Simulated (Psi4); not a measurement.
# revPBE/cc-pVDZ run of C5H6 (pent-3-en-1-yne)

What is the vertical singlet–triplet gap of C5H6 (pent-3-en-1-yne) at revPBE/cc-pVDZ? 

The results are computed with Psi4 1.11.

## 1. The molecule

C5H6: 11 atoms, total charge 0, spin state singlet. As SMILES, `C#C/C=C/C`. The coordinates come from a PBE0-D4/def2-TZVP relaxation.

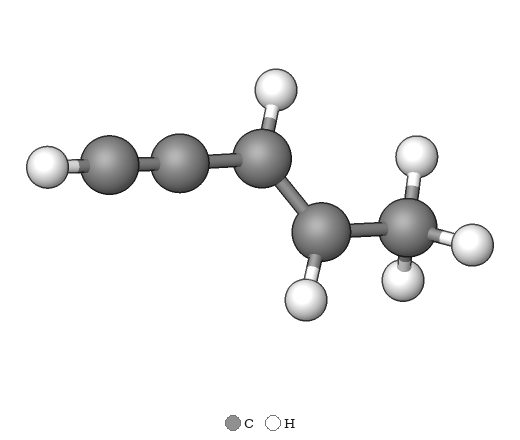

The structure, seen from a chosen angle (carbon grey, hydrogen white).

## 2. Energy and forces at revPBE/cc-pVDZ

input.inp

```
memory 1600 mb

molecule molecule1 {
  0 1
  C     -2.86595864     3.21366825     3.78625526
  C     -1.39669658     2.16127977     2.40543238
  C      0.38588207     0.96565005     0.80540127
  C     -0.17555556    -0.91292669    -0.78215764
  C      1.68128933    -2.17526374    -2.46533670
  H     -4.17723960     4.13415384     5.00097122
  H      2.31907190     1.65766776     0.91424950
  H     -2.11838299    -1.57603159    -0.86171511
  H      3.57101546    -1.37855521    -2.24764025
  H      1.12174143    -1.99403901    -4.44898222
  H      1.77861023    -4.20331782    -2.06736038
  units bohr
  symmetry c1
  no_reorient
  no_com
}

set puream true
set e_convergence 1e-09
set d_convergence 1e-08
set scf_type pk
set dft_radial_points 99
set dft_spherical_points 590

result, w = gradient("revpbe/cc-pVDZ", return_wfn=True)
oeprop(w, "MULLIKEN_CHARGES", "WIBERG_LOWDIN_INDICES", "DIPOLE", title="REVPBE")
```

Started as:

```sh
$ psi4 -n 1 input.inp input.out
```

input.out:

```text
[...]
  Running in c1 symmetry.
[...]
  Nuclear repulsion =  138.745127931313164
[...]
  Multiplicity = 1
[...]
  Nalpha       = 18
  Nbeta        = 18
[...]
    Number of basis functions: 100
[...]
   @RKS iter   1:  -193.52850898011025   -1.90537e-01   8.80190e-03 ADIIS/DIIS
[...]
   @RKS iter  13:  -194.00889532498644   -2.92744e-12   3.47366e-09 DIIS
[...]
    Orbital Energies [Eh]
    ---------------------
    Doubly Occupied:
       1A     -9.921596     2A     -9.919503     3A     -9.912178
       4A     -9.903931     5A     -9.897141     6A     -0.742067
       7A     -0.680534     8A     -0.627198     9A     -0.527166
      10A     -0.474550    11A     -0.435341    12A     -0.392671
      13A     -0.374146    14A     -0.343695    15A     -0.319260
      16A     -0.288130    17A     -0.235794    18A     -0.203963
[...]
  @RKS Final Energy:  -194.00889532498644
   => Energetics <=
    Nuclear Repulsion Energy =            138.7451279313131636
    One-Electron Energy =                -533.9643195237686086
    Two-Electron Energy =                 230.4689603080375093
    DFT Exchange-Correlation Energy =     -29.2586640405684903
    Empirical Dispersion Energy =           0.0000000000000000
    VV10 Nonlocal Energy =                  0.0000000000000000
    Total Energy =                       -194.0088953249864403
[...]
  -Total Gradient:
     Atom            X                  Y                   Z
    ------   -----------------  -----------------  -----------------
       1        0.026615318907    -0.019338270844    -0.025264899410
       2       -0.027371029927     0.018628541906     0.024809200778
       3       -0.000250480882    -0.012452642484    -0.011477101239
       4        0.001340423485     0.012180502202     0.010946036369
       5        0.001049340724    -0.000869058563    -0.001110028913
       6        0.007527330099    -0.005231474364    -0.006926970258
       7       -0.010873922422    -0.004023205159    -0.000734222778
       8        0.010626146788     0.003906155091     0.000689236406
       9       -0.010432719892    -0.003678949226    -0.000541566875
      10        0.002597196111    -0.000304425301     0.010998892002
      11       -0.000828111728     0.011183462841    -0.001387846086
[...]
 Multipole Moments:
 ------------------------------------------------------------------------------------
     Multipole            Electronic (a.u.)      Nuclear  (a.u.)        Total (a.u.)
 ------------------------------------------------------------------------------------
 L = 1.  Multiply by 2.5417464519 to convert [e a0] to [Debye]
 Dipole X            :         11.8833400          -11.7314199            0.1519201
 Dipole Y            :        -16.4193093           16.1543238           -0.2649855
 Dipole Z            :        -19.0749004           18.7870902           -0.2878102
 Magnitude           :                                                    0.4196806
[...]
  Mulliken Charges: (a.u.)
   Center  Symbol    Alpha    Beta     Spin     Total
       1     C     3.22018  3.22018  0.00000 -0.44035
       2     C     2.73630  2.73630  0.00000  0.52740
       3     C     3.05143  3.05143  0.00000 -0.10286
       4     C     3.02265  3.02265  0.00000 -0.04529
       5     C     2.98215  2.98215  0.00000  0.03569
       6     H     0.52571  0.52571  0.00000 -0.05141
       7     H     0.50184  0.50184  0.00000 -0.00368
       8     H     0.51033  0.51033  0.00000 -0.02066
       9     H     0.49055  0.49055  0.00000  0.01890
      10     H     0.47943  0.47943  0.00000  0.04113
      11     H     0.47943  0.47943  0.00000  0.04113
[...]
```

It took 27 s on 1 thread of AMD EPYC 9R45 (Zen 5), shared host; peak memory 0.83 GiB.

## 3. The triplet: a single-point energy at U-revPBE/cc-pVDZ

input.dat

```
memory 1.6 GB

molecule geom {
  0 3
  C     -1.516600     1.700600     2.003600
  C     -0.739100     1.143700     1.272900
  C      0.204200     0.511000     0.426200
  C     -0.092900    -0.483100    -0.413900
  C      0.889700    -1.151100    -1.304600
  H     -2.210500     2.187700     2.646400
  H      1.227200     0.877200     0.483800
  H     -1.121000    -0.834000    -0.456000
  H      1.889700    -0.729500    -1.189400
  H      0.593600    -1.055200    -2.354300
  H      0.941200    -2.224300    -1.094000
  symmetry c1
  no_reorient
  no_com
}

set {
  basis                cc-pVDZ
  reference            uks
  puream               true
  e_convergence        1e-09
  d_convergence        1e-08
  scf_type             pk
  dft_radial_points    99
  dft_spherical_points 590
  maxiter              200
}

energy("revpbe")
```

Started as:

```sh
$ psi4 -n 1 input.dat output.dat
```

output.dat:

```text
[...]
  Running in c1 symmetry.
[...]
  Nuclear repulsion =  138.745127842496515
[...]
  Multiplicity = 3
[...]
  Nalpha       = 19
  Nbeta        = 17
[...]
    Number of basis functions: 100
[...]
   @UKS iter   1:  -193.40573298615897   -6.77606e-02   8.73498e-03 ADIIS/DIIS
[...]
   @UKS iter  16:  -193.88072227698072   -2.95586e-12   7.01729e-09 DIIS
[...]
   @S^2 Observed:                2.007914284E+00
[...]
    Orbital Energies [Eh]
    ---------------------
    Alpha Occupied:
       1A     -9.924994     2A     -9.916231     3A     -9.913745
       4A     -9.907833     5A     -9.905035     6A     -0.754083
       7A     -0.695616     8A     -0.636516     9A     -0.531314
      10A     -0.482539    11A     -0.443072    12A     -0.392817
      13A     -0.377020    14A     -0.343104    15A     -0.315307
      16A     -0.311804    17A     -0.250928    18A     -0.236191
      19A     -0.077199
    Alpha Virtual:
      20A      0.008847    21A      0.056825    22A      0.066413
      23A      0.068324    24A      0.074276    25A      0.112225
[...]
  @UKS Final Energy:  -193.88072227698072
   => Energetics <=
    Nuclear Repulsion Energy =            138.7451278424965153
    One-Electron Energy =                -533.7532790255525015
    Two-Electron Energy =                 230.4194780009919725
    DFT Exchange-Correlation Energy =     -29.2920490949167061
    Empirical Dispersion Energy =           0.0000000000000000
    VV10 Nonlocal Energy =                  0.0000000000000000
    Total Energy =                       -193.8807222769807197
[...]
 Multipole Moments:
 ------------------------------------------------------------------------------------
     Multipole            Electronic (a.u.)      Nuclear  (a.u.)        Total (a.u.)
 ------------------------------------------------------------------------------------
 L = 1.  Multiply by 2.5417464519 to convert [e a0] to [Debye]
 Dipole X            :         11.7921989          -11.7314198            0.0607791
 Dipole Y            :        -16.2563738           16.1543238           -0.1020501
 Dipole Z            :        -18.8986721           18.7870902           -0.1115818
 Magnitude           :                                                    0.1629688
[...]
```

Run time: 38 s. Hardware: 1 thread of AMD EPYC 9R45 (Zen 5), shared host; peak memory 0.83 GiB.

## 4. What came out

At revPBE/cc-pVDZ:

```
                                        quantity          value
                           singlet: total energy  -194.00890 Eh
                          singlet: dipole moment         1.07 D
                            singlet: HOMO energy       -5.55 eV
                            singlet: LUMO energy       -1.32 eV
                          singlet: HOMO–LUMO gap        4.24 eV
               singlet: largest force on an atom     2.133 eV/Å
                           triplet: total energy  -193.88072 Eh
                          triplet: dipole moment         0.41 D
     triplet: HOMO energy (highest over α and β)       -2.10 eV
                                   triplet: ⟨S²⟩          2.008
vertical energy of the triplet above the singlet       3.488 eV
```

In words: At this shape the triplet lies 3.49 eV (337 kJ/mol) above the singlet. The largest force (singlet) is 2.13 eV/Å: the shape isn't a stationary point for this species at this level. Mulliken charges (singlet) run from -0.44 on C1 to +0.53 on C2.
